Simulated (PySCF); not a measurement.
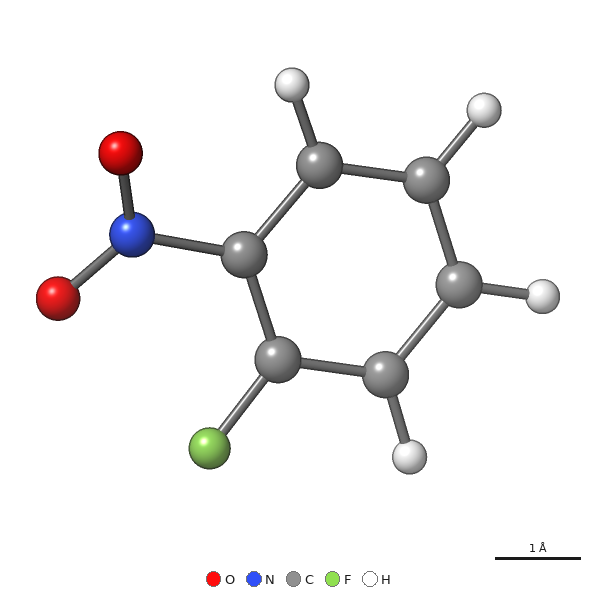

Ball-and-stick drawing of a structure.

The geometry was computed by an optimisation with GFN2-xTB. No frequency run is at hand to confirm it as a minimum.

> Count the atoms of each element.

C6H4FNO2, 14 atoms: 6 carbon, 4 hydrogen, 1 fluorine, 1 nitrogen and 2 oxygen.

> Name some functional groups or characteristic bonds that it holds.

Among them: C–F bond.

> Give a SMILES string for it.

O=[N+]([O-])c1ccccc1F

Timing: the B3LYP/pcJ-1 indirect spin-spin coupling run behind this (14 atoms in its input) needed 65 s of wall time on one thread (processor not recorded).
